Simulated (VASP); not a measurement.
# Run report: HfTeSe₅, geometry relaxation (part 1 of 6)

HfTeSe₅ (Pmn2₁, 14 atoms in the cell), computed with Kohn-Sham DFT of a periodic cell, PBE, VASP PAW PBE potentials, recommended, no spin polarisation (VASP 6.6.1).

The structure was built on a prototype by a generator; it need not be a known phase. The run did not end well.

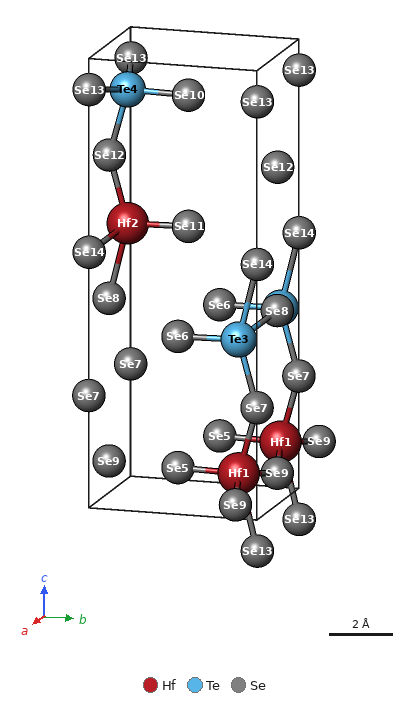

*The input geometry (ball-and-stick view of the cell of the calculation, seen slightly off an axis; bonded neighbours outside the cell are drawn too; atoms are numbered from 1 in the order of the input). An atom can appear more than once, as a periodic image.*

## INCAR
```
SYSTEM = HfTeSe5
ALGO = Fast ; EDIFF = 1E-4
EDIFFG = -0.08 ; ENCUT = 520
GGA = PE ; IBRION = 2
ISIF = 3 ; ISMEAR = 0
LASPH = .True. ; LCHARG = .False.
LREAL = Auto ; LWAVE = .False.
NELM = 60 ; NSW = 24
PREC = Normal ; SIGMA = 0.15
```

## KPOINTS
```
k-points
0
Gamma
  3 3 1
  0 0 0
```

## POSCAR
```
HfTeSe5
1.0
    4.5000000000      0.0000000000      0.0000000000
    0.0000000000      5.6000000000      0.0000000000
    0.0000000000      0.0000000000     14.7000000000
Hf Te Se
2 2 10
Direct
    0.0000000000      0.8920000000      0.1010000000
    0.5000000000      0.1080000000      0.6010000000
    0.0000000000      0.8920000000      0.3990000000
    0.5000000000      0.1080000000      0.8990000000
    0.0000000000      0.5310000000      0.1040000000
    0.0000000000      0.5310000000      0.3960000000
    0.0000000000      0.0010000000      0.2500000000
    0.5000000000      0.9970000000      0.4310000000
    0.5000000000      0.9970000000      0.0690000000
    0.5000000000      0.4690000000      0.8960000000
    0.5000000000      0.4690000000      0.6040000000
    0.5000000000      0.9990000000      0.7500000000
    0.0000000000      0.0030000000      0.9310000000
    0.0000000000      0.0030000000      0.5690000000
```

Command:
```bash
cat potpaw_PBE.64/Hf_pv/POTCAR potpaw_PBE.64/Te/POTCAR potpaw_PBE.64/Se/POTCAR > POTCAR
mpirun -np 1 vasp_std > vasp.out
```

## OSZICAR
```
N       E                     dE             d eps       ncg     rms          rms(c)
DAV:   1     0.629722173221E+03    0.62972E+03   -0.40784E+04   464   0.144E+03
DAV:   2     0.660172377941E+01   -0.62312E+03   -0.60784E+03   554   0.289E+02
DAV:   3    -0.490924527321E+02   -0.55694E+02   -0.54655E+02   528   0.799E+01
DAV:   4    -0.506223367748E+02   -0.15299E+01   -0.15202E+01   552   0.142E+01
DAV:   5    -0.506586754947E+02   -0.36339E-01   -0.36295E-01   569   0.215E+00    0.122E+02
RMM:   6    -0.460915196392E+02    0.45672E+01   -0.86452E+00   440   0.729E+00    0.688E+01
RMM:   7    -0.459945881654E+02    0.96931E-01   -0.68248E+00   440   0.667E+00    0.911E+00
RMM:   8    -0.458728889344E+02    0.12170E+00   -0.17256E+00   440   0.387E+00    0.419E+00
RMM:   9    -0.457421562339E+02    0.13073E+00   -0.15658E-01   444   0.136E+00    0.173E+00
RMM:  10    -0.457524099504E+02   -0.10254E-01   -0.14994E-01   454   0.889E-01    0.115E+00
RMM:  11    -0.457423481421E+02    0.10062E-01   -0.40109E-02   440   0.574E-01    0.374E-01
RMM:  12    -0.457422578010E+02    0.90341E-04   -0.63200E-03   471   0.215E-01    0.108E-01
RMM:  13    -0.457423469242E+02   -0.89123E-04   -0.15392E-03   442   0.993E-02    0.847E-02
RMM:  14    -0.457423424164E+02    0.45078E-05   -0.29088E-04   286   0.466E-02
   1 F= -.45742342E+02 E0= -.45697169E+02  d E =-.457423E+02
       N       E                     dE             d eps       ncg     rms          rms(c)
DAV:   1    -0.157227324527E+03   -0.11148E+03   -0.53743E+03   479   0.225E+02    0.204E+02
RMM:   2    -0.872307791870E+02    0.69997E+02   -0.71376E+02   456   0.906E+01    0.784E+01
RMM:   3    -0.637879261337E+02    0.23443E+02   -0.19868E+02   540   0.451E+01    0.727E+01
RMM:   4    -0.606482179145E+02    0.31397E+01   -0.76021E+01   706   0.239E+01    0.497E+01
RMM:   5    -0.610448817147E+02   -0.39666E+00   -0.36996E+01   592   0.154E+01    0.569E+01
RMM:   6    -0.544135346050E+02    0.66313E+01   -0.22162E+01   540   0.110E+01    0.499E+01
RMM:   7    -0.553579304195E+02   -0.94440E+00   -0.20494E+01   591   0.973E+00    0.404E+01
RMM:   8    -0.515960857450E+02    0.37618E+01   -0.68514E+00   646   0.570E+00    0.338E+01
RMM:   9    -0.518835247504E+02   -0.28744E+00   -0.26498E+00   617   0.356E+00    0.291E+01
RMM:  10    -0.512704139367E+02    0.61311E+00   -0.14469E+00   637   0.217E+00    0.265E+01
RMM:  11    -0.544129624801E+02   -0.31425E+01   -0.31321E+00   654   0.295E+00    0.161E+01
RMM:  12    -0.515037087270E+02    0.29093E+01   -0.88380E-01   522   0.193E+00    0.103E+01
RMM:  13    -0.512266863770E+02    0.27702E+00   -0.39959E-01   596   0.115E+00    0.831E+00
RMM:  14    -0.512541180503E+02   -0.27432E-01   -0.18761E-01   670   0.661E-01    0.786E+00
RMM:  15    -0.512244503724E+02    0.29668E-01   -0.65958E-02   616   0.423E-01    0.607E+00
RMM:  16    -0.512041597867E+02    0.20291E-01   -0.84795E-02   674   0.530E-01    0.367E+00
RMM:  17    -0.512027304756E+02    0.14293E-02   -0.53763E-02   622   0.414E-01    0.221E+00
RMM:  18    -0.511969614386E+02    0.57690E-02   -0.24000E-02   668   0.241E-01    0.180E+00
RMM:  19    -0.511976612444E+02   -0.69981E-03   -0.13516E-02   585   0.152E-01    0.152E+00
RMM:  20    -0.511996338832E+02   -0.19726E-02   -0.71039E-03   580   0.154E-01    0.930E-01
RMM:  21    -0.511983680485E+02    0.12658E-02   -0.66527E-03   584   0.127E-01    0.616E-01
RMM:  22    -0.511978122764E+02    0.55577E-03   -0.40014E-03   509   0.847E-02    0.348E-01
RMM:  23    -0.511981497538E+02   -0.33748E-03   -0.21813E-03   455   0.533E-02    0.349E-01
RMM:  24    -0.511979544138E+02    0.19534E-03   -0.12338E-03   424   0.501E-02    0.220E-01
RMM:  25    -0.511978559649E+02    0.98449E-04   -0.14804E-03   485   0.533E-02    0.470E-02
RMM:  26    -0.511978766082E+02   -0.20643E-04   -0.41201E-04   349   0.311E-02
   2 F= -.51197877E+02 E0= -.50956966E+02  d E =-.545553E+01
       N       E                     dE             d eps       ncg     rms          rms(c)
DAV:   1    -0.549669886664E+02   -0.37691E+01   -0.10457E+02   454   0.347E+01    0.101E+01
RMM:   2    -0.532758117239E+02    0.16912E+01   -0.47188E+00   463   0.743E+00    0.553E+00
RMM:   3    -0.534246239127E+02   -0.14881E+00   -0.31046E+00   453   0.508E+00    0.558E+00
RMM:   4    -0.532327099774E+02    0.19191E+00   -0.94044E-01   515   0.267E+00    0.581E+00
RMM:   5    -0.526698121602E+02    0.56290E+00   -0.24393E-01   512   0.148E+00    0.233E+00
RMM:   6    -0.526818185311E+02   -0.12006E-01   -0.87949E-02   625   0.769E-01    0.224E+00
RMM:   7    -0.526610349698E+02    0.20784E-01   -0.33922E-02   579   0.494E-01    0.136E+00
RMM:   8    -0.526463578569E+02    0.14677E-01   -0.19135E-02   532   0.352E-01    0.429E-01
RMM:   9    -0.526447949188E+02    0.15629E-02   -0.10280E-02   588   0.245E-01    0.232E-01
RMM:  10    -0.526452245610E+02   -0.42964E-03   -0.51295E-03   643   0.137E-01    0.195E-01
RMM:  11    -0.526452894514E+02   -0.64890E-04   -0.17543E-03   520   0.991E-02    0.173E-01
RMM:  12    -0.526452504052E+02    0.39046E-04   -0.97000E-04   416   0.543E-02
   3 F= -.52645250E+02 E0= -.52432113E+02  d E =-.690291E+01
       N       E                     dE             d eps       ncg     rms          rms(c)
DAV:   1    -0.557085357860E+02   -0.30632E+01   -0.77603E+01   440   0.301E+01    0.891E+00
RMM:   2    -0.544365824735E+02    0.12720E+01   -0.33951E+00   465   0.639E+00    0.498E+00
RMM:   3    -0.550708453992E+02   -0.63426E+00   -0.24767E+00   459   0.436E+00    0.616E+00
RMM:   4    -0.541760648691E+02    0.89478E+00   -0.74215E-01   488   0.238E+00    0.350E+00
RMM:   5    -0.539767740123E+02    0.19929E+00   -0.18914E-01   500   0.131E+00    0.219E+00
RMM:   6    -0.539956149395E+02   -0.18841E-01   -0.10783E-01   626   0.744E-01    0.234E+00
RMM:   7    -0.539868585948E+02    0.87563E-02   -0.43527E-02   499   0.482E-01    0.179E+00
RMM:   8    -0.539524115670E+02    0.34447E-01   -0.14962E-02   538   0.321E-01    0.350E-01
RMM:   9    -0.539502829476E+02    0.21286E-02   -0.86660E-03   574   0.221E-01    0.193E-01
RMM:  10    -0.539506065041E+02   -0.32356E-03   -0.40068E-03   649   0.126E-01    0.162E-01
RMM:  11    -0.539505976042E+02    0.88999E-05   -0.10945E-03   426   0.685E-02    0.468E-02
RMM:  12    -0.539506408274E+02   -0.43223E-04   -0.60054E-04   361   0.388E-02
   4 F= -.53950641E+02 E0= -.53764034E+02  d E =-.820830E+01
       N       E                     dE             d eps       ncg     rms          rms(c)
DAV:   1    -0.898106841569E+02   -0.35860E+02   -0.13891E+03   440   0.136E+02    0.562E+01
RMM:   2    -0.654364312192E+02    0.24374E+02   -0.75961E+01   440   0.301E+01    0.220E+01
RMM:   3    -0.594450816911E+02    0.59913E+01   -0.31027E+01   440   0.187E+01    0.127E+01
RMM:   4    -0.597177992636E+02   -0.27272E+00   -0.56754E+00   450   0.873E+00    0.120E+01
RMM:   5    -0.593990611709E+02    0.31874E+00   -0.26664E+00   482   0.527E+00    0.936E+00
RMM:   6    -0.586243062235E+02    0.77475E+00   -0.12312E+00   475   0.355E+00    0.346E+00
RMM:   7    -0.585885814102E+02    0.35725E-01   -0.47628E-01   501   0.227E+00    0.228E+00
RMM:   8    -0.585996386255E+02   -0.11057E-01   -0.15817E-01   619   0.121E+00    0.153E+00
RMM:   9    -0.586002137505E+02   -0.57513E-03   -0.43075E-02   479   0.623E-01    0.921E-01
RMM:  10    -0.585958980824E+02    0.43157E-02   -0.20064E-02   573   0.367E-01    0.416E-01
RMM:  11    -0.585947405588E+02    0.11575E-02   -0.55020E-03   585   0.176E-01    0.136E-01
RMM:  12    -0.585945619776E+02    0.17858E-03   -0.18167E-03   502   0.104E-01    0.618E-02
RMM:  13    -0.585946315130E+02   -0.69535E-04   -0.64452E-04   372   0.543E-02
   5 F= -.58594632E+02 E0= -.58483106E+02  d E =-.128523E+02
       N       E                     dE             d eps       ncg     rms          rms(c)
DAV:   1    -0.674949223407E+02   -0.89004E+01   -0.37746E+02   440   0.710E+01    0.328E+01
RMM:   2    -0.607738093914E+02    0.67211E+01   -0.20986E+01   440   0.160E+01    0.172E+01
RMM:   3    -0.591518224292E+02    0.16220E+01   -0.69510E+00   445   0.882E+00    0.811E+00
RMM:   4    -0.584599926167E+02    0.69183E+00   -0.21486E+00   449   0.497E+00    0.447E+00
RMM:   5    -0.584328459954E+02    0.27147E-01   -0.71803E-01   501   0.286E+00    0.278E+00
RMM:   6    -0.584433383542E+02   -0.10492E-01   -0.19910E-01   566   0.146E+00    0.140E+00
RMM:   7    -0.584442336527E+02   -0.89530E-03   -0.45185E-02   552   0.724E-01    0.640E-01
RMM:   8    -0.584405341365E+02    0.36995E-02   -0.10889E-02   516   0.334E-01    0.509E-01
RMM:   9    -0.584407998585E+02   -0.26572E-03   -0.29961E-03   585   0.169E-01    0.327E-01
RMM:  10    -0.584409204772E+02   -0.12062E-03   -0.93128E-04   432   0.883E-02    0.214E-01
RMM:  11    -0.584407385695E+02    0.18191E-03   -0.63550E-04   368   0.753E-02    0.527E-02
RMM:  12    -0.584407462082E+02   -0.76387E-05   -0.11682E-04   252   0.368E-02
   6 F= -.58440746E+02 E0= -.58336013E+02  d E =-.126984E+02
       N       E                     dE             d eps       ncg     rms          rms(c)
DAV:   1    -0.619368298558E+02   -0.34961E+01   -0.13210E+02   440   0.400E+01    0.213E+01
RMM:   2    -0.597397657701E+02    0.21971E+01   -0.68350E+00   492   0.960E+00    0.897E+00
RMM:   3    -0.593312508114E+02    0.40851E+00   -0.33363E+00   466   0.579E+00    0.459E+00
RMM:   4    -0.589898686723E+02    0.34138E+00   -0.80206E-01   511   0.269E+00    0.319E+00
RMM:   5    -0.589163127423E+02    0.73556E-01   -0.21428E-01   538   0.127E+00    0.221E+00
RMM:   6    -0.588938273824E+02    0.22485E-01   -0.57228E-02   551   0.673E-01    0.190E+00
RMM:   7    -0.588961545538E+02   -0.23272E-02   -0.27415E-02   487   0.499E-01    0.949E-01
RMM:   8    -0.588834279019E+02    0.12727E-01   -0.37765E-02   459   0.609E-01    0.106E+00
RMM:   9    -0.588840892987E+02   -0.66140E-03   -0.87493E-03   547   0.282E-01    0.786E-01
RMM:  10    -0.588842101191E+02   -0.12082E-03   -0.17475E-03   539   0.116E-01    0.710E-01
RMM:  11    -0.588842319385E+02   -0.21819E-04   -0.48803E-04   345   0.619E-02
   7 F= -.58884232E+02 E0= -.58773144E+02  d E =-.131419E+02
       N       E                     dE             d eps       ncg     rms          rms(c)
DAV:   1    -0.590880430723E+02   -0.20383E+00   -0.71347E+00   468   0.951E+00    0.414E+00
RMM:   2    -0.590000116500E+02    0.88031E-01   -0.45952E-01   486   0.227E+00    0.345E+00
RMM:   3    -0.589275035069E+02    0.72508E-01   -0.10510E-01   455   0.108E+00    0.105E+00
RMM:   4    -0.589080159612E+02    0.19488E-01   -0.68734E-02   451   0.810E-01    0.464E-01
RMM:   5    -0.589087840290E+02   -0.76807E-03   -0.17573E-02   505   0.415E-01    0.535E-01
RMM:   6    -0.589061536401E+02    0.26304E-02   -0.43656E-03   506   0.197E-01    0.456E-01
RMM:   7    -0.589061477312E+02    0.59090E-05   -0.12587E-03   490   0.115E-01    0.160E-01
RMM:   8    -0.589057394845E+02    0.40825E-03   -0.15811E-03   442   0.130E-01    0.128E-01
RMM:   9    -0.589057705225E+02   -0.31038E-04   -0.49648E-04   336   0.688E-02
   8 F= -.58905771E+02 E0= -.58795037E+02  d E =-.131634E+02
       N       E                     dE             d eps       ncg     rms          rms(c)
DAV:   1    -0.734212724767E+02   -0.14516E+02   -0.47292E+02   440   0.756E+01    0.428E+01
RMM:   2    -0.654097095953E+02    0.80116E+01   -0.27485E+01   471   0.192E+01    0.169E+01
RMM:   3    -0.649086643518E+02    0.50105E+00   -0.10647E+01   459   0.106E+01    0.793E+00
RMM:   4    -0.620419340488E+02    0.28667E+01   -0.32266E+00   510   0.562E+00    0.469E+00
RMM:   5    -0.618549766253E+02    0.18696E+00   -0.12985E+00   593   0.288E+00    0.438E+00
RMM:   6    -0.619180796321E+02   -0.63103E-01   -0.38921E-01   573   0.149E+00    0.339E+00
RMM:   7    -0.620362825368E+02   -0.11820E+00   -0.35645E-01   469   0.137E+00    0.286E+00
RMM:   8    -0.618701893448E+02    0.16609E+00   -0.73743E-02   477   0.830E-01    0.208E+00
RMM:   9    -0.618135956726E+02    0.56594E-01   -0.81535E-02   496   0.725E-01    0.100E+00
RMM:  10    -0.618266284140E+02   -0.13033E-01   -0.20931E-02   589   0.363E-01    0.104E+00
RMM:  11    -0.618167711610E+02    0.98573E-02   -0.81956E-03   540   0.193E-01    0.611E-01
RMM:  12    -0.618135430609E+02    0.32281E-02   -0.89305E-03   545   0.191E-01    0.214E-01
RMM:  13    -0.618137602327E+02   -0.21717E-03   -0.30210E-03   538   0.998E-02    0.904E-02
RMM:  14    -0.618137724595E+02   -0.12227E-04   -0.64491E-04   357   0.471E-02
   9 F= -.61813772E+02 E0= -.61680521E+02  d E =-.290800E+01
       N       E                     dE             d eps       ncg     rms          rms(c)
DAV:   1    -0.618457345419E+02   -0.31974E-01   -0.14431E+00   496   0.433E+00    0.210E+00
RMM:   2    -0.618247007360E+02    0.21034E-01   -0.77103E-02   466   0.975E-01    0.771E-01
RMM:   3    -0.618206754667E+02    0.40253E-02   -0.26947E-02   461   0.519E-01    0.638E-01
RMM:   4    -0.618174674621E+02    0.32080E-02   -0.12895E-02   482   0.330E-01    0.507E-01
RMM:   5    -0.618116403352E+02    0.58271E-02   -0.42669E-03   483   0.189E-01    0.198E-01
RMM:   6    -0.618114328668E+02    0.20747E-03   -0.12082E-03   510   0.976E-02    0.138E-01
RMM:   7    -0.618113759777E+02    0.56889E-04   -0.34418E-04   297   0.576E-02
  10 F= -.61811376E+02 E0= -.61675611E+02  d E =-.290561E+01
       N       E                     dE             d eps       ncg     rms          rms(c)
DAV:   1    -0.669136285787E+02   -0.51022E+01   -0.23342E+02   440   0.562E+01    0.303E+01
RMM:   2    -0.637652730653E+02    0.31484E+01   -0.11613E+01   454   0.125E+01    0.114E+01
RMM:   3    -0.631170514751E+02    0.64822E+00   -0.31546E+00   476   0.621E+00    0.294E+00
RMM:   4    -0.630704191424E+02    0.46632E-01   -0.89221E-01   546   0.290E+00    0.320E+00
RMM:   5    -0.629941976326E+02    0.76222E-01   -0.21564E-01   503   0.147E+00    0.234E+00
RMM:   6    -0.629851834051E+02    0.90142E-02   -0.98556E-02   509   0.104E+00    0.112E+00
RMM:   7    -0.629774094004E+02    0.77740E-02   -0.38830E-02   506   0.639E-01    0.743E-01
RMM:   8    -0.629778018999E+02   -0.39250E-03   -0.11313E-02   628   0.321E-01    0.481E-01
RMM:   9    -0.629780122297E+02   -0.21033E-03   -0.26500E-03   607   0.149E-01    0.408E-01
RMM:  10    -0.629781459809E+02   -0.13375E-03   -0.77212E-04   436   0.958E-02    0.789E-02
RMM:  11    -0.629780883868E+02    0.57594E-04   -0.27429E-04   279   0.516E-02
  11 F= -.62978088E+02 E0= -.62877803E+02  d E =-.116671E+01
       N       E                     dE             d eps       ncg     rms          rms(c)
DAV:   1    -0.632858248599E+02   -0.30768E+00   -0.10101E+01   454   0.119E+01    0.700E+00
RMM:   2    -0.631585653043E+02    0.12726E+00   -0.60174E-01   482   0.283E+00    0.309E+00
RMM:   3    -0.631330887466E+02    0.25477E-01   -0.17294E-01   469   0.141E+00    0.963E-01
RMM:   4    -0.631111353392E+02    0.21953E-01   -0.53267E-02   527   0.698E-01    0.595E-01
RMM:   5    -0.631105034515E+02    0.63189E-03   -0.12509E-02   589   0.322E-01    0.508E-01
RMM:   6    -0.631104204023E+02    0.83049E-04   -0.33511E-03   530   0.170E-01    0.193E-01
RMM:   7    -0.631099914161E+02    0.42899E-03   -0.17767E-03   457   0.132E-01    0.204E-01
RMM:   8    -0.631096474014E+02    0.34401E-03   -0.74223E-04   441   0.861E-02    0.108E-01
RMM:   9    -0.631096623737E+02   -0.14972E-04   -0.15118E-04   251   0.412E-02
  12 F= -.63109662E+02 E0= -.63006873E+02  d E =-.129829E+01
       N       E                     dE             d eps       ncg     rms          rms(c)
DAV:   1    -0.636354875376E+02   -0.52584E+00   -0.23399E+01   440   0.176E+01    0.738E+00
RMM:   2    -0.634278516532E+02    0.20764E+00   -0.10352E+00   497   0.383E+00    0.308E+00
RMM:   3    -0.633821382636E+02    0.45713E-01   -0.45308E-01   463   0.230E+00    0.164E+00
RMM:   4    -0.633372968829E+02    0.44841E-01   -0.11587E-01   505   0.111E+00    0.101E+00
RMM:   5    -0.633359498272E+02    0.13471E-02   -0.24371E-02   577   0.505E-01    0.843E-01
RMM:   6    -0.633370893099E+02   -0.11395E-02   -0.76706E-03   532   0.265E-01    0.233E-01
RMM:   7    -0.633358671014E+02    0.12222E-02   -0.37876E-03   466   0.188E-01    0.199E-01
RMM:   8    -0.633355288623E+02    0.33824E-03   -0.23309E-03   455   0.152E-01    0.137E-01
RMM:   9    -0.633355665766E+02   -0.37714E-04   -0.53278E-04   338   0.708E-02
  13 F= -.63335567E+02 E0= -.63237913E+02  d E =-.225904E+00
       N       E                     dE             d eps       ncg     rms          rms(c)
DAV:   1    -0.634898256724E+02   -0.15430E+00   -0.90095E+00   440   0.109E+01    0.498E+00
RMM:   2    -0.634124729507E+02    0.77353E-01   -0.39846E-01   498   0.239E+00    0.205E+00
RMM:   3    -0.633945356957E+02    0.17937E-01   -0.17476E-01   465   0.143E+00    0.103E+00
RMM:   4    -0.633779192352E+02    0.16616E-01   -0.44901E-02   510   0.684E-01    0.594E-01
RMM:   5    -0.633771739471E+02    0.74529E-03   -0.95842E-03   571   0.312E-01    0.508E-01
```

The PBE cell relaxation behind this (14 atoms in its input) lasted 13 min of wall time on one MPI rank of Intel Xeon Platinum 8559C (Emerald Rapids). The host was shared, so the time is rough.
